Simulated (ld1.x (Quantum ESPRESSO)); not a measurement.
**La: variants of one TM potential**

One potential is built and tested. Then one design choice at a time is changed, to learn what it costs or gains.

Method: ld1.x (Quantum ESPRESSO) 7.5, PBE, scalar-relativistic.

2 further runs of the same task are left out: 1 that didn't finish, 1 set aside as unsound or not needed.

### 1 The design

The settings as typed:

```json
{
 "element": "lanthanum (La, Z = 57)",
 "type": "norm-conserving Troullier–Martins (Kleinman–Bylander form)",
 "frozen core": "[Kr] 4d10 5s2",
 "valence charge": "9",
 "reference configuration": "4f0 5p6 5d1 6s2 6p0",
 "partial waves": "6s (bound): rc 3.20 bohr; 5p (bound): rc 2.65 bohr; 5d (bound): rc 3.45 bohr; 4f (bound, empty): rc 1.05 bohr",
 "local potential": "the f channel",
 "core correction": "Bessel-smoothed model core inside 0.65 bohr"
}
```

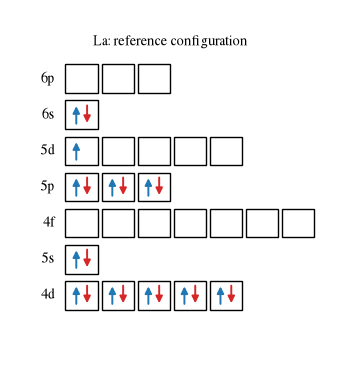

The outer shells as boxes. The arrows follow Hund's rule for the drawing; the calculation itself is spin-unpolarised.

### 2 The first potential

Input file La.in:

```
 &input
   title='La', zed=57., rel=1, dft='PBE', iswitch=3,
   config='[Xe] 4f0 5d1 6s2 6p0',
   nld=4, rlderiv=3.75, eminld=-4.0, emaxld=5.0, deld=0.02
 /
 &inputp
   pseudotype=2, tm=.true., lloc=3,
   nlcc=.true., new_core_ps=.true., rcore=0.65,
   file_pseudopw='La.UPF', file_wfcaegen='ae.wfc', file_wfcncgen='nc.wfc', file_beta='beta', file_chi='chi'
 /
4
6S  1  0   2.00   0.00  3.20  3.20  0.0
5P  2  1   6.00   0.00  2.65  2.65  0.0
5D  3  2   1.00   0.00  3.45  3.45  0.0
4F  4  3   0.00   0.00  1.05  1.05  0.0
 &test
   configts(1)='4f0 5p6 5d1 6s2 6p0'
 /
```

Run with:

```sh
$ ld1.x < La.in > La.out
```

Output in La.out (without the banner and most projector matrices):

```text
     Program LD1 v.7.5
     --------------------------- All-electron run ----------------------------

     La
     scalar relativistic calculation

     atomic number is 57.00
     dft =PBE   lsd =0 sic =0 latt =0  beta=0.20 tr2=1.0E-14
     Exchange-correlation= PBE
                           (   1   4   3   4   0   0   0)
     mesh =1253 r(mesh) = 100.17801 a.u. xmin = -7.00 dx = 0.01250
     1 Ry =  13.60569312 eV, c = 137.03599908

     n l     nl                  e(Ry)          e(Ha)          e(eV)
     1 0     1S 1( 2.00)     -2848.2624     -1424.1312    -38752.5841
     2 0     2S 1( 2.00)      -453.4136      -226.7068     -6169.0067
     2 1     2P 1( 6.00)      -406.3601      -203.1801     -5528.8112
     3 0     3S 1( 2.00)       -96.9800       -48.4900     -1319.4804
     3 1     3P 1( 6.00)       -81.9569       -40.9784     -1115.0800
     4 0     4S 1( 2.00)       -19.5843        -9.7922      -266.4581
     4 1     4P 1( 6.00)       -14.6996        -7.3498      -199.9978
     3 2     3D 1(10.00)       -60.3798       -30.1899      -821.5086
     5 0     5S 1( 2.00)        -2.8608        -1.4304       -38.9238
     5 1     5P 1( 6.00)        -1.6464        -0.8232       -22.4001
     4 2     4D 1(10.00)        -7.6327        -3.8164      -103.8486
     4 3     4F 1( 0.00)        -0.3194        -0.1597        -4.3451
     5 2     5D 1( 1.00)        -0.2271        -0.1136        -3.0902
     6 0     6S 1( 2.00)        -0.2704        -0.1352        -3.6794
     6 1     6P 1( 0.00)        -0.0994        -0.0497        -1.3518

     final scf error:  7.1E-15 reached in  24 iterations

     Etot =  -16986.577802 Ry,   -8493.288901 Ha, -231114.164786 eV

     Ekin =   17968.644727 Ry,    8984.322364 Ha,  244475.865997 eV
     Encl =  -41108.807198 Ry,  -20554.403599 Ha, -559313.815392 eV
     Eh   =    6559.768131 Ry,    3279.884065 Ha,   89250.192146 eV
     Exc  =    -406.183462 Ry,    -203.091731 Ha,   -5526.407536 eV

     normalization and overlap integrals

     s(1S/1S) =  1.000000  <r> =   0.0251  <r2> =    0.0009  r(max) =   0.0161
     s(2S/2S) =  1.000000  <r> =   0.1074  <r2> =    0.0136  r(max) =   0.0914
     s(2P/2P) =  1.000000  <r> =   0.0942  <r2> =    0.0108  r(max) =   0.0729
     s(3S/3S) =  1.000000  <r> =   0.2852  <r2> =    0.0929  r(max) =   0.2610
     s(3P/3P) =  1.000000  <r> =   0.2832  <r2> =    0.0930  r(max) =   0.2546
     s(4S/4S) =  1.000000  <r> =   0.6542  <r2> =    0.4827  r(max) =   0.6108
     s(4P/4P) =  1.000000  <r> =   0.6931  <r2> =    0.5459  r(max) =   0.6341
     s(3D/3D) =  1.000000  <r> =   0.2600  <r2> =    0.0797  r(max) =   0.2111
     s(5S/5S) =  1.000000  <r> =   1.5570  <r2> =    2.7222  r(max) =   1.4112
     s(5P/5P) =  1.000000  <r> =   1.8039  <r2> =    3.6867  r(max) =   1.5792
     s(4D/4D) =  1.000000  <r> =   0.7675  <r2> =    0.6831  r(max) =   0.6750
     s(4F/4F) =  1.000000  <r> =   1.1808  <r2> =    1.8762  r(max) =   0.7460
     s(5D/5D) =  1.000000  <r> =   3.0007  <r2> =   10.8668  r(max) =   2.2132
     s(6S/6S) =  1.000000  <r> =   4.4227  <r2> =   22.1303  r(max) =   3.8361
     s(6P/6P) =  1.000000  <r> =   5.9851  <r2> =   41.0268  r(max) =   4.9256

     ------------------------ End of All-electron run ------------------------

     --------------------- Generating NC pseudopotential ---------------------

      Generating local pot.: lloc=3, matching radius rcloc =   1.0500

      Computing core charge for nlcc:

       r > 0.65 : true rho core
      Core charge pseudized with two Bessel functions
      Integrated core pseudo-charge :  23.67

      Wfc   6S  rcut= 3.180  Using Troullier-Martins method

      Wfc   5P  rcut= 2.670  Using Troullier-Martins method

      Wfc   5D  rcut= 3.428  Using Troullier-Martins method

     ------------------- End of pseudopotential generation -------------------

     [... the all-electron block is printed once more ...]


     Computing logarithmic derivative in   3.76489

       Warning: n=3, l=1 expected 1 nodes, found 2
       Setting wfc to zero for this iteration
       (This warning will only be printed once per wavefunction)

     Computing logarithmic derivative in   3.76489
     Computing the partial wave expansion
     R is outside the sphere for l=    0 j= 0.00
     R is outside the sphere for l=    1 j= 0.00
     R is outside the sphere for l=    2 j= 0.00
       no projector for channel:   3

     ---------------------- Testing the pseudopotential ----------------------

     La
     scalar relativistic calculation

     atomic number is 57.00   valence charge is  9.00
     dft =PBE   lsd =0 sic =0 latt =0  beta=0.20 tr2=1.0E-14
     mesh =1253 r(mesh) = 100.17801 xmin = -7.00 dx = 0.01250

     n l     nl             e AE (Ry)        e PS (Ry)    De AE-PS (Ry)
     4 3     4F   1( 0.00)       -0.31936       -0.31922       -0.00014
     2 1     5P   1( 6.00)       -1.64638       -1.64638        0.00000
     3 2     5D   1( 1.00)       -0.22713       -0.22713        0.00000
     1 0     6S   1( 2.00)       -0.27043       -0.27043       -0.00000
     3 1     6P   1( 0.00)       -0.09935       -0.09935        0.00000

     eps = 8.2E-16  iter =  6

     Etot =  -16986.577802 Ry,   -8493.288901 Ha, -231114.164786 eV
     Etotps =  -101.652083 Ry,     -50.826042 Ha,   -1383.047050 eV

     Ekin =      12.216749 Ry,       6.108374 Ha,     166.217338 eV
     Encl =     -90.211201 Ry,     -45.105600 Ha,   -1227.385915 eV
     Ehrt =      30.507707 Ry,      15.253853 Ha,     415.078496 eV
     Ecxc =     -69.858556 Ry,     -34.929278 Ha,    -950.474080 eV
     (Ecc =     -61.625504 Ry,     -30.812752 Ha,    -838.457691 eV)
     Epseu=      15.693218 Ry,       7.846609 Ha,     213.517111 eV

     ---------------------- End of pseudopotential test ----------------------
```

It took 2.6 s on 1 thread, shared host. (Generation and the later configuration tests together.)

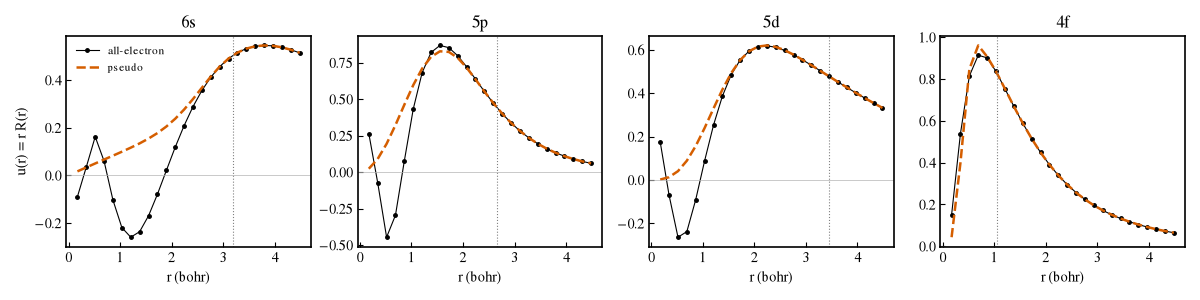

All-electron and pseudo partial waves (6s, 5p, 5d, 4f), with the matching radii dotted. The curves join 26 sampled radii, too few to resolve the innermost nodes.

### 3 Testing the new file in other configurations

Input file La.test.in:

```
 &input
   title='La', zed=57., rel=1, dft='PBE', iswitch=2,
   config='[Xe] 4f0 5d1 6s2 6p0'
 /
 &test
   file_pseudo='La.UPF', nconf=8,
   configts(1)='4f0 5p6 5d1 6s2 6p0',
   configts(2)='4f0 5p6 5d1 6s1 6p0',
   configts(3)='4f0 5p6 5d1 6s0 6p0',
   configts(4)='4f0 5p6 5d0 6s0 6p0',
   configts(5)='4f0 5p6 5d1 6s1.5 6p0',
   configts(6)='4f0 5p6 5d2 6s0 6p0',
   configts(7)='4f0 5p5 5d1 6s2 6p0',
   configts(8)='4f0 5p6 5d0 6s2 6p0'
 /
```

Run with:

```sh
$ ld1.x < La.test.in > La.test.out
```

La.test.out, the pseudopotential blocks, each with the warnings that came before it:

```text
     Warning: n=3, l=1 expected 1 nodes, found 2
     ---------------------- Testing the pseudopotential ----------------------

     La
     scalar relativistic calculation

     atomic number is 57.00   valence charge is  9.00
     dft =PBE   lsd =0 sic =0 latt =0  beta=0.20 tr2=1.0E-14
     mesh =1253 r(mesh) = 100.17801 xmin = -7.00 dx = 0.01250

     n l     nl             e AE (Ry)        e PS (Ry)    De AE-PS (Ry)
     4 3     4F   1( 0.00)       -0.31936       -0.31922       -0.00014
     2 1     5P   1( 6.00)       -1.64638       -1.64638        0.00000
     3 2     5D   1( 1.00)       -0.22713       -0.22713        0.00000
     1 0     6S   1( 2.00)       -0.27043       -0.27043       -0.00000
     3 1     6P   1( 0.00)       -0.09935       -0.09935        0.00000

     eps = 7.2E-16  iter =  6

     Etot =  -16986.577802 Ry,   -8493.288901 Ha, -231114.164785 eV
     Etotps =  -101.652083 Ry,     -50.826042 Ha,   -1383.047050 eV

     Ekin =      12.216749 Ry,       6.108375 Ha,     166.217338 eV
     Encl =     -90.211201 Ry,     -45.105600 Ha,   -1227.385915 eV
     Ehrt =      30.507707 Ry,      15.253853 Ha,     415.078497 eV
     Ecxc =     -69.858556 Ry,     -34.929278 Ha,    -950.474080 eV
     (Ecc =     -61.625504 Ry,     -30.812752 Ha,    -838.457691 eV)
     Epseu=      15.693218 Ry,       7.846609 Ha,     213.517111 eV

     ---------------------- End of pseudopotential test ----------------------

     BEWARE! Errors in PS-KS equations
     Warning: n=1, l=0 expected 0 nodes, found 1
     Warning: n=2, l=1 expected 0 nodes, found 1
     Warning: n=3, l=2 expected 0 nodes, found 2
     ---------------------- Testing the pseudopotential ----------------------

     La
     [...]
     n l     nl             e AE (Ry)        e PS (Ry)    De AE-PS (Ry)
     4 3     4F   1( 0.00)       -0.74720       -0.97136        0.22416  !
     2 1     5P   1( 6.00)       -2.07272       -2.55786        0.48514  !
     3 2     5D   1( 1.00)       -0.62537       -1.07751        0.45214  !
     1 0     6S   1( 1.00)       -0.61322       -0.63282        0.01960  !
     3 1     6P   1( 0.00)       -0.39689       -0.39689        0.00000

     eps = 5.8E-15  iter = 16

     Etot =  -16986.139335 Ry,   -8493.069668 Ha, -231108.199143 eV
     Etotps =  -101.045301 Ry,     -50.522651 Ha,   -1374.791361 eV
     dEtot_ae =       0.438467 Ry
     dEtot_ps =       0.606782 Ry,   Delta E=      -0.168315 Ry

     [...]
     ---------------------- End of pseudopotential test ----------------------

     ---------------------- Testing the pseudopotential ----------------------

     La
     [...]
     n l     nl             e AE (Ry)        e PS (Ry)    De AE-PS (Ry)
     4 3     4F   1( 0.00)       -1.24715       -1.22842       -0.01873  !
     2 1     5P   1( 6.00)       -2.56638       -2.55786       -0.00853  !
     3 2     5D   1( 1.00)       -1.08028       -1.07751       -0.00277
     1 0     6S   1( 0.00)       -0.99383       -0.99383        0.00000
     3 1     6P   1( 0.00)       -0.73101       -0.73101        0.00000

     eps = 3.5E-16  iter =  9

     Etot =  -16985.339045 Ry,   -8492.669523 Ha, -231097.310637 eV
     Etotps =  -100.412483 Ry,     -50.206241 Ha,   -1366.181423 eV
     dEtot_ae =       1.238757 Ry
     dEtot_ps =       1.239601 Ry,   Delta E=      -0.000844 Ry

     [...]
     ---------------------- End of pseudopotential test ----------------------

     ---------------------- Testing the pseudopotential ----------------------

     La
     [...]
     n l     nl             e AE (Ry)        e PS (Ry)    De AE-PS (Ry)
     4 3     4F   1( 0.00)       -2.00708       -1.97916       -0.02792  !
     2 1     5P   1( 6.00)       -3.28855       -3.28017       -0.00839  !
     3 2     5D   1( 0.00)       -1.71652       -1.71395       -0.00257
     1 0     6S   1( 0.00)       -1.49344       -1.87274        0.37930  !
     3 1     6P   1( 0.00)       -1.16590       -1.16590        0.00000

     eps = 6.2E-17  iter =  9

     Etot =  -16983.946252 Ry,   -8491.973126 Ha, -231078.360722 eV
     Etotps =   -99.022459 Ry,     -49.511229 Ha,   -1347.269186 eV
     dEtot_ae =       2.631550 Ry
     dEtot_ps =       2.629624 Ry,   Delta E=       0.001926 Ry

     [...]
     ---------------------- End of pseudopotential test ----------------------

     ---------------------- Testing the pseudopotential ----------------------

     La
     [...]
     n l     nl             e AE (Ry)        e PS (Ry)    De AE-PS (Ry)
     4 3     4F   1( 0.00)       -0.52342       -0.52323       -0.00019
     2 1     5P   1( 6.00)       -1.85012       -1.85075        0.00063
     3 2     5D   1( 1.00)       -0.41843       -0.41916        0.00073
     1 0     6S   1( 1.50)       -0.43692       -0.43746        0.00054
     3 1     6P   1( 0.00)       -0.24275       -0.24275        0.00000

     eps = 8.4E-15  iter = 15

     Etot =  -16986.401458 Ry,   -8493.200729 Ha, -231111.765506 eV
     Etotps =  -101.475569 Ry,     -50.737785 Ha,   -1380.645456 eV
     dEtot_ae =       0.176344 Ry
     dEtot_ps =       0.176514 Ry,   Delta E=      -0.000170 Ry

     [...]
     ---------------------- End of pseudopotential test ----------------------

     ---------------------- Testing the pseudopotential ----------------------

     La
     [...]
     n l     nl             e AE (Ry)        e PS (Ry)    De AE-PS (Ry)
     4 3     4F   1( 0.00)       -0.59582       -0.58402       -0.01181  !
     2 1     5P   1( 6.00)       -1.93454       -1.92736       -0.00718  !
     3 2     5D   1( 2.00)       -0.52696       -0.52527       -0.00169
     1 0     6S   1( 0.00)       -0.54903       -0.55142        0.00240
     3 1     6P   1( 0.00)       -0.34886       -0.34886        0.00000

     eps = 4.3E-16  iter =  9

     Etot =  -16986.134315 Ry,   -8493.067157 Ha, -231108.130831 eV
     Etotps =  -101.205363 Ry,     -50.602682 Ha,   -1376.969116 eV
     dEtot_ae =       0.443487 Ry
     dEtot_ps =       0.446720 Ry,   Delta E=      -0.003232 Ry

     [...]
     ---------------------- End of pseudopotential test ----------------------

     BEWARE! Errors in PS-KS equations
     Warning: n=4, l=3 expected 0 nodes, found 1
     ---------------------- Testing the pseudopotential ----------------------

     La
     [...]
     n l     nl             e AE (Ry)        e PS (Ry)    De AE-PS (Ry)
     4 3     4F   1( 0.00)       -1.08828       -1.08828        0.00000
     2 1     5P   1( 5.00)       -2.33905       -4.19447        1.85542  !
     3 2     5D   1( 1.00)       -0.80178       -1.01507        0.21329  !
     1 0     6S   1( 2.00)       -0.70962       -0.70962        0.00000
     3 1     6P   1( 0.00)       -0.46123       -0.46123        0.00000

     eps = 9.2E-15  iter = 21

     Etot =  -16984.595436 Ry,   -8492.297718 Ha, -231087.193318 eV
     Etotps =   -97.723340 Ry,     -48.861670 Ha,   -1329.593769 eV
     dEtot_ae =       1.982366 Ry
     dEtot_ps =       3.928744 Ry,   Delta E=      -1.946377 Ry

     [...]
     ---------------------- End of pseudopotential test ----------------------

     BEWARE! Errors in PS-KS equations
     ---------------------- Testing the pseudopotential ----------------------

     La
     [...]
     n l     nl             e AE (Ry)        e PS (Ry)    De AE-PS (Ry)
     4 3     4F   1( 0.00)       -0.91305       -0.91305        0.00000
     2 1     5P   1( 6.00)       -2.21982       -3.28017        1.06035  !
     3 2     5D   1( 0.00)       -0.72995       -0.72995        0.00000
     1 0     6S   1( 2.00)       -0.68019       -0.68019        0.00000
     3 1     6P   1( 0.00)       -0.44613       -0.44613        0.00000

     eps = 9.5E-15  iter = 31

     Etot =  -16986.108531 Ry,   -8493.054265 Ha, -231107.780025 eV
     Etotps =  -100.382836 Ry,     -50.191418 Ha,   -1365.778055 eV
     dEtot_ae =       0.469271 Ry
     dEtot_ps =       1.269248 Ry,   Delta E=      -0.799976 Ry

     [...]
     ---------------------- End of pseudopotential test ----------------------
```

3 tests gave no usable energy difference (4f0 5p6 5d1 6s1 6p0; 4f0 5p5 5d1 6s2 6p0; 4f0 5p6 5d0 6s2 6p0).

Energies count from the reference configuration 4f0 5p6 5d1 6s2 6p0; the error is all-electron less pseudo.

| valence configuration | charge | ΔE all-electron (eV) | error AE − PS (meV) |
| --- | --- | --- | --- |
| 4f0 5p6 5d1 6s0 6p0 | +2 | 16.854 | -11 |
| 4f0 5p6 5d0 6s0 6p0 | +3 | 35.804 | +26 |
| 4f0 5p6 5d1 6s1.5 6p0 | +0.5 | 2.399 | -2.3 |
| 4f0 5p6 5d2 6s0 6p0 | +1 | 6.034 | -44 |

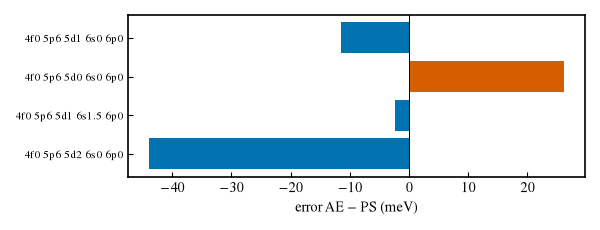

Error of the potential in each test configuration.

### 4 Scattering by logarithmic derivatives

Taken from the files of the generation run. The phase is arctan(r·u′/u) with u = r·R, unwrapped, with energies in Ry. A pole is an energy at which the radial function vanishes at the test radius. The pseudo phase is shifted by a multiple of π to meet the all-electron one at the reference energy. Levels narrower than the energy grid can be missing from the poles. The last column is the largest difference on the grid between −1 and +1 Ry.

| channel | radius (bohr) | reference (Ry) | poles AE | poles PS | window around the reference with phases within 0.05 rad (Ry) | largest difference near zero (rad) |
| --- | --- | --- | --- | --- | --- | --- |
| s | 3.77 | -0.27 | -2.85, 1.05 | -0.70, 1.15 | -0.6 to 2.5 | 3.082 |
| p | 3.77 | -1.65 | -1.60, 1.86 | -1.60, 1.53, 4.20 | below 0.0 | 0.218 |
| d | 3.77 | -0.23 | 0.10, 3.38 | 0.10, 3.25 | below 1.3 | 0.004 |
| f | 3.77 | -0.32 | -0.30, 2.02 | -0.30, 2.03 | below 3.3 | 0.006 |

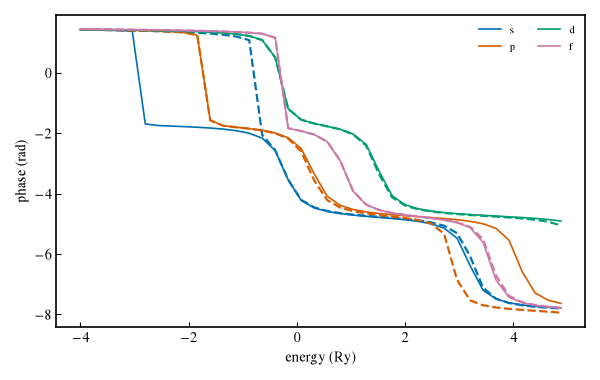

All-electron (solid) and pseudo (dashed) phases against energy.

### 5 Plane-wave convergence, by spherical Bessel functions

This step uses the generator's waves and projectors in a separate script. Basis: spherical Bessel functions vanishing at 20 bohr, q² up to the cutoff; potential fixed at the reference.

All-electron valence levels (Ry): 6s -0.2704, 5p -1.6464, 6p -0.0993, 5d -0.2271, 4f -0.3194. The lowest levels of each channel (Ry) by cutoff; the last column sums, over occupied levels, occupation times the distance from the level at 400 Ry. A positive value at high cutoff is not a bound level.

| cutoff (Ry) | s #1 | s #2 | s #3 | p #1 | p #2 | p #3 | d #1 | d #2 | f #1 | Σ f·Δε (mRy) |
| --- | --- | --- | --- | --- | --- | --- | --- | --- | --- | --- |
| 8 | -18.3398 | -0.2702 | 0.0008 | -1.6369 | -0.1003 | 0.0441 | -0.2148 | 0.0401 | 0.0887 | 69.8 |
| 10 | -22.2648 | -0.2705 | 0.0007 | -1.6449 | -0.1030 | 0.0431 | -0.2239 | 0.0394 | 0.0887 | 12.2 |
| 12 | -26.0354 | -0.2706 | -0.0431 | -1.6457 | -0.1043 | 0.0426 | -0.2265 | 0.0391 | 0.0887 | 5.2 |
| 15 | -29.7277 | -0.6551 | -0.2703 | -1.6458 | -0.1060 | 0.0419 | -0.2271 | 0.0391 | 0.0886 | 3.7 |
| 18 | -35.1691 | -1.5751 | -0.2703 | -1.6461 | -0.1086 | 0.0408 | -0.2271 | 0.0391 | 0.0886 | 2.0 |
| 21 | -38.6430 | -2.1665 | -0.2703 | -1.6463 | -0.1272 | 0.0308 | -0.2271 | 0.0391 | 0.0886 | 0.9 |
| 25 | -41.8771 | -2.7629 | -0.2704 | -2.0729 | -1.6460 | -0.0953 | -0.2271 | 0.0391 | 0.0886 | 2.5 |
| 30 | -46.1375 | -3.7073 | -0.2704 | -5.2659 | -1.6463 | -0.0989 | -0.2271 | 0.0391 | 0.0886 | 0.3 |
| 35 | -49.6807 | -4.7258 | -0.2704 | -8.6873 | -1.6464 | -0.1000 | -0.2271 | 0.0391 | 0.0886 | 0.1 |
| 40 | -52.6103 | -5.8003 | -0.2704 | -10.9483 | -1.6464 | -0.1004 | -0.2271 | 0.0390 | 0.0885 | 0.0 |
| 400 | -61.9382 | -17.1929 | -0.7083 | -30.5960 | -1.6464 | -0.1032 | -13.6747 | -0.2271 | -0.3191 | 0.0 |

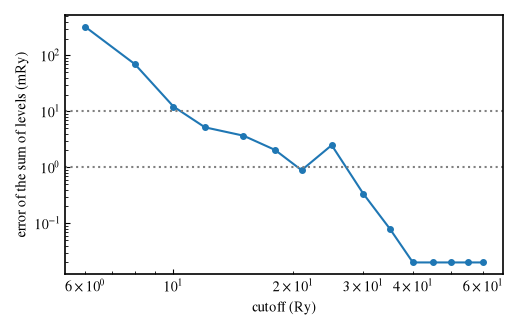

Occupation-weighted error of the valence levels against the cutoff; the dotted lines mark 10 and 1 mRy.

The sum stays within 10 mRy from 12 Ry and within 1 mRy from 30 Ry. The sum leaves out empty levels, which can need more. Ghost test: ghost states, bound below the all-electron valence or empty levels of the same l: s at -842.7 eV, p at -416.3 eV, s at -233.9 eV, d at -186.1 eV, s at -9.6 eV.

(Continued in part 2 of 2.)
